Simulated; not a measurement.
# Molecular dynamics of Si2H7Cl (part 1 of 3)

System: Si2H7Cl.
Method: RKS PBE0/6-31G*.

It belongs to a series of runs on one base structure; here: dynamics from the highest image of the converged band. Figures and captions count atoms from 1; the log counts them from 0 in places.

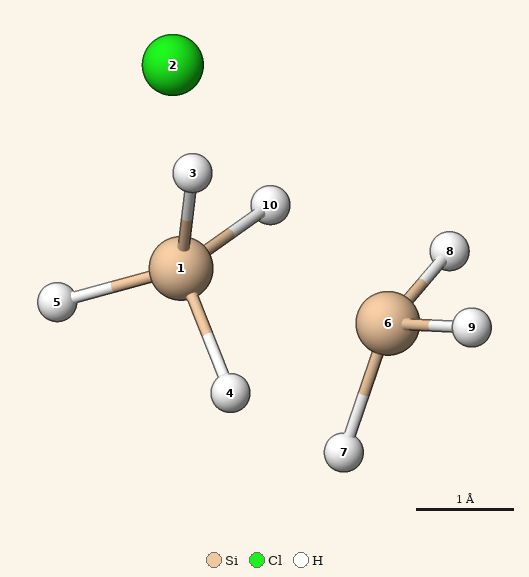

Figure 1. The input geometry (ball-and-stick view, seen at a tilt; atoms are numbered from 1 in the order of the input). Bond lengths as drawn: H–Si 1.47 to 1.71 Å.

Summary

```json
{"quantity": "outcome", "value": "finished"}
{"quantity": "mean temperature over the second half", "value": "1419 K"}
{"quantity": "trajectory", "value": "200 steps, 100 fs"}
{"quantity": "ensemble", "value": "nve"}
{"quantity": "temperature in the input", "value": "100.0 K"}
{"quantity": "time step", "value": "0.5 fs"}
{"quantity": "potential energy (last step)", "value": "−28378.6320 eV"}
{"quantity": "mean-field energy (last step)", "value": "−28378.6320 eV"}
{"quantity": "largest force (length of the vector) (last step)", "value": "2.993 eV/Å"}
{"quantity": "hardware", "value": "1 thread of Arm Neoverse V1, 24 GiB of memory available, shared host"}
{"quantity": "wall time", "value": "11 min"}
{"quantity": "peak memory", "value": "0.14 GiB"}
```

So short a trajectory is not equilibrated.

Input file
```yaml
crystal:
  periodic: [false, false, false]
  atoms:
    - { symbol: Si, position_ang: [-0.209971, -0.044449, -0.005446] }
    - { symbol: Cl, position_ang: [0.458859, -0.871748, 2.402389] }
    - { symbol: H, position_ang: [0.750623, 1.043849, 0.254072] }
    - { symbol: H, position_ang: [-1.090405, 0.467826, -1.120052] }
    - { symbol: H, position_ang: [0.200599, -1.394553, -0.431974] }
    - { symbol: Si, position_ang: [-2.56175, 0.206601, 1.005787] }
    - { symbol: H, position_ang: [-3.230507, -0.672446, 0.017952] }
    - { symbol: H, position_ang: [-3.013494, -0.084042, 2.389362] }
    - { symbol: H, position_ang: [-2.687463, 1.648092, 0.685239] }
    - { symbol: H, position_ang: [-0.982891, -0.299129, 1.496969] }
basis:
  gaussian: { orbitals: "6-31G*" }
hamiltonian:
  xc: pbe0
md:
  timestep: 0.5
  n_steps: 200
  ensemble: nve
  temperature: 100.0
  initial_velocities: maxwell_boltzmann
  seed: 9623
```

Launched with:
```bash
dft run input.yaml --threads 1 --pin off --max-ram 2048MiB --backend cpu --events-out ev --progress --plain --runs-dir out
```

The program's output
```
Engine: dft, aarch64-unknown-linux-gnu
Functional definition: PBE0
  parameter a = 0.25
  parameter kappa = 0.804
  parameter beta = 0.06672455060314922
  exchange = (1 - a)*pbe_x(kappa = kappa, mu = beta*pi^2/3) + a*exact_x
  correlation = pbe_c(beta = beta)
771 factors; integrals over basis functions are off by at most 7.2e-4 eV
mean field evaluation 1: about -28376.4312 eV, gradient 1.6e1 eV
mean field evaluation 2: about -28375.5594 eV, gradient 2.3e1 eV
mean field evaluation 4: about -28377.2487 eV, gradient 5.6e-1 eV
mean field evaluation 8: about -28377.2697 eV, gradient 1.3e-2 eV
mean field -28377.26974445 eV, -1042.8454283043 hartree, gradient 2.3e-5 eV, S^2 0.000000; 0 other end points of the search recorded, 0 dependent functions left out
the calculation of the forces begins
reference -28377.26977393 eV, -1042.8454293878 hartree; 26, 26 occupied and 45, 45 virtual orbitals, 771 factors
md step     0: t =     0.00 fs  T =   100.0 K  F+E_penalty+E_count = -28377.26974445 eV  E_kin = 0.103408 eV  conserved = -28377.16633645 eV  (24 SCF iters)
these checks for a lower state are left out or cut short: starts, cluster_reference, orbital_swaps, neighbouring_geometries, increment
771 factors; integrals over basis functions are off by at most 7.2e-4 eV
mean field evaluation 16: about -28377.2486 eV, gradient 3.8e-1 eV
mean field -28377.26896233 eV, -1042.8453995619 hartree, gradient 8.3e-6 eV, S^2 0.000000; 0 other end points of the search recorded, 0 dependent functions left out
the calculation of the forces begins
reference -28377.26899182 eV, -1042.8454006455 hartree; 26, 26 occupied and 45, 45 virtual orbitals, 771 factors
md step     1: t =     0.50 fs  T =    99.2 K  F+E_penalty+E_count = -28377.26896233 eV  E_kin = 0.102632 eV  conserved = -28377.16633020 eV  (24 SCF iters)
[... from here on the SCF iterations and repeated set-up lines of each step are left out, up to the last step ...]
md step     2: t =     1.00 fs  T =    96.9 K  F+E_penalty+E_count = -28377.26651057 eV  E_kin = 0.100201 eV  conserved = -28377.16630942 eV  (24 SCF iters)
md step     3: t =     1.50 fs  T =    93.3 K  F+E_penalty+E_count = -28377.26272001 eV  E_kin = 0.096442 eV  conserved = -28377.16627760 eV  (24 SCF iters)
md step     4: t =     2.00 fs  T =    88.8 K  F+E_penalty+E_count = -28377.25809595 eV  E_kin = 0.091856 eV  conserved = -28377.16623999 eV  (24 SCF iters)
md step     5: t =     2.50 fs  T =    84.2 K  F+E_penalty+E_count = -28377.25323429 eV  E_kin = 0.087031 eV  conserved = -28377.16620280 eV  (24 SCF iters)
md step     6: t =     3.00 fs  T =    79.8 K  F+E_penalty+E_count = -28377.24872455 eV  E_kin = 0.082553 eV  conserved = -28377.16617180 eV  (22 SCF iters)
md step     7: t =     3.50 fs  T =    76.3 K  F+E_penalty+E_count = -28377.24505809 eV  E_kin = 0.078907 eV  conserved = -28377.16615139 eV  (22 SCF iters)
md step     8: t =     4.00 fs  T =    73.9 K  F+E_penalty+E_count = -28377.24255811 eV  E_kin = 0.076414 eV  conserved = -28377.16614382 eV  (23 SCF iters)
md step     9: t =     4.50 fs  T =    72.7 K  F+E_penalty+E_count = -28377.24134442 eV  E_kin = 0.075196 eV  conserved = -28377.16614873 eV  (23 SCF iters)
md step    10: t =     5.00 fs  T =    72.7 K  F+E_penalty+E_count = -28377.24133885 eV  E_kin = 0.075175 eV  conserved = -28377.16616342 eV  (23 SCF iters)
md step    11: t =     5.50 fs  T =    73.6 K  F+E_penalty+E_count = -28377.24230959 eV  E_kin = 0.076126 eV  conserved = -28377.16618342 eV  (23 SCF iters)
md step    12: t =     6.00 fs  T =    75.2 K  F+E_penalty+E_count = -28377.24394428 eV  E_kin = 0.077742 eV  conserved = -28377.16620251 eV  (23 SCF iters)
md step    13: t =     6.50 fs  T =    77.1 K  F+E_penalty+E_count = -28377.24594179 eV  E_kin = 0.079727 eV  conserved = -28377.16621528 eV  (23 SCF iters)
md step    14: t =     7.00 fs  T =    79.2 K  F+E_penalty+E_count = -28377.24810119 eV  E_kin = 0.081884 eV  conserved = -28377.16621691 eV  (22 SCF iters)
md step    15: t =     7.50 fs  T =    81.4 K  F+E_penalty+E_count = -28377.25039725 eV  E_kin = 0.084193 eV  conserved = -28377.16620452 eV  (23 SCF iters)
md step    16: t =     8.00 fs  T =    84.0 K  F+E_penalty+E_count = -28377.25302709 eV  E_kin = 0.086850 eV  conserved = -28377.16617747 eV  (22 SCF iters)
md step    17: t =     8.50 fs  T =    87.3 K  F+E_penalty+E_count = -28377.25642088 eV  E_kin = 0.090283 eV  conserved = -28377.16613756 eV  (22 SCF iters)
md step    18: t =     9.00 fs  T =    92.0 K  F+E_penalty+E_count = -28377.26121342 eV  E_kin = 0.095125 eV  conserved = -28377.16608879 eV  (23 SCF iters)
md step    19: t =     9.50 fs  T =    98.8 K  F+E_penalty+E_count = -28377.26818099 eV  E_kin = 0.102144 eV  conserved = -28377.16603698 eV  (23 SCF iters)
md step    20: t =    10.00 fs  T =   108.5 K  F+E_penalty+E_count = -28377.27815301 eV  E_kin = 0.112165 eV  conserved = -28377.16598776 eV  (25 SCF iters)
md step    21: t =    10.50 fs  T =   121.8 K  F+E_penalty+E_count = -28377.29191840 eV  E_kin = 0.125972 eV  conserved = -28377.16594688 eV  (28 SCF iters)
md step    22: t =    11.00 fs  T =   139.5 K  F+E_penalty+E_count = -28377.31014033 eV  E_kin = 0.144222 eV  conserved = -28377.16591830 eV  (28 SCF iters)
md step    23: t =    11.50 fs  T =   161.9 K  F+E_penalty+E_count = -28377.33329735 eV  E_kin = 0.167393 eV  conserved = -28377.16590418 eV  (28 SCF iters)
md step    24: t =    12.00 fs  T =   189.3 K  F+E_penalty+E_count = -28377.36165413 eV  E_kin = 0.195748 eV  conserved = -28377.16590565 eV  (27 SCF iters)
md step    25: t =    12.50 fs  T =   221.8 K  F+E_penalty+E_count = -28377.39525149 eV  E_kin = 0.229327 eV  conserved = -28377.16592440 eV  (28 SCF iters)
md step    26: t =    13.00 fs  T =   259.1 K  F+E_penalty+E_count = -28377.43389062 eV  E_kin = 0.267925 eV  conserved = -28377.16596607 eV  (28 SCF iters)
md step    27: t =    13.50 fs  T =   300.8 K  F+E_penalty+E_count = -28377.47707026 eV  E_kin = 0.311028 eV  conserved = -28377.16604256 eV  (24 SCF iters)
md step    28: t =    14.00 fs  T =   345.9 K  F+E_penalty+E_count = -28377.52383549 eV  E_kin = 0.357661 eV  conserved = -28377.16617422 eV  (24 SCF iters)
md step    29: t =    14.50 fs  T =   392.7 K  F+E_penalty+E_count = -28377.57251180 eV  E_kin = 0.406123 eV  conserved = -28377.16638875 eV  (23 SCF iters)
md step    30: t =    15.00 fs  T =   438.7 K  F+E_penalty+E_count = -28377.62035459 eV  E_kin = 0.453643 eV  conserved = -28377.16671197 eV  (23 SCF iters)
md step    31: t =    15.50 fs  T =   479.8 K  F+E_penalty+E_count = -28377.66326301 eV  E_kin = 0.496120 eV  conserved = -28377.16714291 eV  (23 SCF iters)
md step    32: t =    16.00 fs  T =   510.9 K  F+E_penalty+E_count = -28377.69591859 eV  E_kin = 0.528304 eV  conserved = -28377.16761457 eV  (23 SCF iters)
md step    33: t =    16.50 fs  T =   527.0 K  F+E_penalty+E_count = -28377.71291785 eV  E_kin = 0.544968 eV  conserved = -28377.16795010 eV  (24 SCF iters)
md step    34: t =    17.00 fs  T =   525.6 K  F+E_penalty+E_count = -28377.71141557 eV  E_kin = 0.543533 eV  conserved = -28377.16788210 eV  (23 SCF iters)
md step    35: t =    17.50 fs  T =   510.3 K  F+E_penalty+E_count = -28377.69488653 eV  E_kin = 0.527689 eV  conserved = -28377.16719796 eV  (23 SCF iters)
md step    36: t =    18.00 fs  T =   492.9 K  F+E_penalty+E_count = -28377.67574431 eV  E_kin = 0.509730 eV  conserved = -28377.16601477 eV  (23 SCF iters)
md step    37: t =    18.50 fs  T =   491.3 K  F+E_penalty+E_count = -28377.67300046 eV  E_kin = 0.508072 eV  conserved = -28377.16492833 eV  (24 SCF iters)
md step    38: t =    19.00 fs  T =   520.8 K  F+E_penalty+E_count = -28377.70327269 eV  E_kin = 0.538581 eV  conserved = -28377.16469135 eV  (24 SCF iters)
md step    39: t =    19.50 fs  T =   584.5 K  F+E_penalty+E_count = -28377.77001531 eV  E_kin = 0.604460 eV  conserved = -28377.16555557 eV  (25 SCF iters)
md step    40: t =    20.00 fs  T =   670.2 K  F+E_penalty+E_count = -28377.86005490 eV  E_kin = 0.693043 eV  conserved = -28377.16701228 eV  (23 SCF iters)
md step    41: t =    20.50 fs  T =   756.9 K  F+E_penalty+E_count = -28377.95091809 eV  E_kin = 0.782652 eV  conserved = -28377.16826577 eV  (23 SCF iters)
md step    42: t =    21.00 fs  T =   825.5 K  F+E_penalty+E_count = -28378.02250256 eV  E_kin = 0.853659 eV  conserved = -28377.16884318 eV  (23 SCF iters)
md step    43: t =    21.50 fs  T =   866.2 K  F+E_penalty+E_count = -28378.06446367 eV  E_kin = 0.895715 eV  conserved = -28377.16874867 eV  (23 SCF iters)
md step    44: t =    22.00 fs  T =   878.5 K  F+E_penalty+E_count = -28378.07672522 eV  E_kin = 0.908487 eV  conserved = -28377.16823827 eV  (23 SCF iters)
md step    45: t =    22.50 fs  T =   868.8 K  F+E_penalty+E_count = -28378.06599163 eV  E_kin = 0.898414 eV  conserved = -28377.16757767 eV  (23 SCF iters)
md step    46: t =    23.00 fs  T =   846.0 K  F+E_penalty+E_count = -28378.04178855 eV  E_kin = 0.874849 eV  conserved = -28377.16693949 eV  (23 SCF iters)
md step    47: t =    23.50 fs  T =   819.4 K  F+E_penalty+E_count = -28378.01372877 eV  E_kin = 0.847327 eV  conserved = -28377.16640212 eV  (23 SCF iters)
md step    48: t =    24.00 fs  T =   797.0 K  F+E_penalty+E_count = -28377.99014047 eV  E_kin = 0.824153 eV  conserved = -28377.16598780 eV  (23 SCF iters)
md step    49: t =    24.50 fs  T =   785.1 K  F+E_penalty+E_count = -28377.97757310 eV  E_kin = 0.811876 eV  conserved = -28377.16569678 eV  (24 SCF iters)
md step    50: t =    25.00 fs  T =   788.3 K  F+E_penalty+E_count = -28377.98069366 eV  E_kin = 0.815167 eV  conserved = -28377.16552660 eV  (25 SCF iters)
md step    51: t =    25.50 fs  T =   809.2 K  F+E_penalty+E_count = -28378.00226169 eV  E_kin = 0.836779 eV  conserved = -28377.16548279 eV  (24 SCF iters)
md step    52: t =    26.00 fs  T =   848.5 K  F+E_penalty+E_count = -28378.04301540 eV  E_kin = 0.877432 eV  conserved = -28377.16558380 eV  (23 SCF iters)
md step    53: t =    26.50 fs  T =   904.7 K  F+E_penalty+E_count = -28378.10139741 eV  E_kin = 0.935538 eV  conserved = -28377.16585909 eV  (25 SCF iters)
md step    54: t =    27.00 fs  T =   973.6 K  F+E_penalty+E_count = -28378.17313766 eV  E_kin = 1.006795 eV  conserved = -28377.16634309 eV  (26 SCF iters)
md step    55: t =    27.50 fs  T =  1048.1 K  F+E_penalty+E_count = -28378.25082549 eV  E_kin = 1.083774 eV  conserved = -28377.16705134 eV  (25 SCF iters)
md step    56: t =    28.00 fs  T =  1117.8 K  F+E_penalty+E_count = -28378.32384434 eV  E_kin = 1.155911 eV  conserved = -28377.16793304 eV  (25 SCF iters)
md step    57: t =    28.50 fs  T =  1170.7 K  F+E_penalty+E_count = -28378.37938273 eV  E_kin = 1.210582 eV  conserved = -28377.16880053 eV  (25 SCF iters)
md step    58: t =    29.00 fs  T =  1195.5 K  F+E_penalty+E_count = -28378.40549496 eV  E_kin = 1.236211 eV  conserved = -28377.16928402 eV  (25 SCF iters)
md step    59: t =    29.50 fs  T =  1187.3 K  F+E_penalty+E_count = -28378.39671947 eV  E_kin = 1.227804 eV  conserved = -28377.16891582 eV  (25 SCF iters)
md step    60: t =    30.00 fs  T =  1153.9 K  F+E_penalty+E_count = -28378.36067002 eV  E_kin = 1.193187 eV  conserved = -28377.16748322 eV  (25 SCF iters)
md step    61: t =    30.50 fs  T =  1116.8 K  F+E_penalty+E_count = -28378.32035304 eV  E_kin = 1.154853 eV  conserved = -28377.16549993 eV  (22 SCF iters)
md step    62: t =    31.00 fs  T =  1104.0 K  F+E_penalty+E_count = -28378.30586216 eV  E_kin = 1.141668 eV  conserved = -28377.16419435 eV  (25 SCF iters)
md step    63: t =    31.50 fs  T =  1133.4 K  F+E_penalty+E_count = -28378.33653625 eV  E_kin = 1.171989 eV  conserved = -28377.16454772 eV  (25 SCF iters)
md step    64: t =    32.00 fs  T =  1200.0 K  F+E_penalty+E_count = -28378.40716851 eV  E_kin = 1.240874 eV  conserved = -28377.16629498 eV  (25 SCF iters)
md step    65: t =    32.50 fs  T =  1279.9 K  F+E_penalty+E_count = -28378.49173349 eV  E_kin = 1.323520 eV  conserved = -28377.16821362 eV  (25 SCF iters)
md step    66: t =    33.00 fs  T =  1345.6 K  F+E_penalty+E_count = -28378.56076996 eV  E_kin = 1.391479 eV  conserved = -28377.16929138 eV  (25 SCF iters)
md step    67: t =    33.50 fs  T =  1380.1 K  F+E_penalty+E_count = -28378.59646732 eV  E_kin = 1.427132 eV  conserved = -28377.16933503 eV  (25 SCF iters)
md step    68: t =    34.00 fs  T =  1380.6 K  F+E_penalty+E_count = -28378.59637180 eV  E_kin = 1.427665 eV  conserved = -28377.16870699 eV  (25 SCF iters)
md step    69: t =    34.50 fs  T =  1354.7 K  F+E_penalty+E_count = -28378.56868728 eV  E_kin = 1.400838 eV  conserved = -28377.16784899 eV  (24 SCF iters)
md step    70: t =    35.00 fs  T =  1314.0 K  F+E_penalty+E_count = -28378.52581531 eV  E_kin = 1.358765 eV  conserved = -28377.16704991 eV  (25 SCF iters)
md step    71: t =    35.50 fs  T =  1270.1 K  F+E_penalty+E_count = -28378.47983923 eV  E_kin = 1.313412 eV  conserved = -28377.16642707 eV  (25 SCF iters)
md step    72: t =    36.00 fs  T =  1232.5 K  F+E_penalty+E_count = -28378.44046990 eV  E_kin = 1.274474 eV  conserved = -28377.16599622 eV  (26 SCF iters)
md step    73: t =    36.50 fs  T =  1207.7 K  F+E_penalty+E_count = -28378.41458900 eV  E_kin = 1.248857 eV  conserved = -28377.16573205 eV  (26 SCF iters)
md step    74: t =    37.00 fs  T =  1200.0 K  F+E_penalty+E_count = -28378.40647822 eV  E_kin = 1.240870 eV  conserved = -28377.16560850 eV  (25 SCF iters)
md step    75: t =    37.50 fs  T =  1211.2 K  F+E_penalty+E_count = -28378.41813329 eV  E_kin = 1.252517 eV  conserved = -28377.16561660 eV  (25 SCF iters)
md step    76: t =    38.00 fs  T =  1241.3 K  F+E_penalty+E_count = -28378.44937179 eV  E_kin = 1.283602 eV  conserved = -28377.16577027 eV  (24 SCF iters)
md step    77: t =    38.50 fs  T =  1287.6 K  F+E_penalty+E_count = -28378.49763510 eV  E_kin = 1.331532 eV  conserved = -28377.16610318 eV  (24 SCF iters)
md step    78: t =    39.00 fs  T =  1345.0 K  F+E_penalty+E_count = -28378.55753134 eV  E_kin = 1.390875 eV  conserved = -28377.16665640 eV  (24 SCF iters)
md step    79: t =    39.50 fs  T =  1405.0 K  F+E_penalty+E_count = -28378.62033984 eV  E_kin = 1.452895 eV  conserved = -28377.16744440 eV  (22 SCF iters)
md step    80: t =    40.00 fs  T =  1456.0 K  F+E_penalty+E_count = -28378.67400137 eV  E_kin = 1.505607 eV  conserved = -28377.16839433 eV  (24 SCF iters)
md step    81: t =    40.50 fs  T =  1484.7 K  F+E_penalty+E_count = -28378.70451346 eV  E_kin = 1.535252 eV  conserved = -28377.16926117 eV  (24 SCF iters)
md step    82: t =    41.00 fs  T =  1479.8 K  F+E_penalty+E_count = -28378.69987028 eV  E_kin = 1.530276 eV  conserved = -28377.16959421 eV  (24 SCF iters)
md step    83: t =    41.50 fs  T =  1438.9 K  F+E_penalty+E_count = -28378.65682857 eV  E_kin = 1.487942 eV  conserved = -28377.16888696 eV  (24 SCF iters)
md step    84: t =    42.00 fs  T =  1374.0 K  F+E_penalty+E_count = -28378.58789378 eV  E_kin = 1.420846 eV  conserved = -28377.16704761 eV  (24 SCF iters)
```
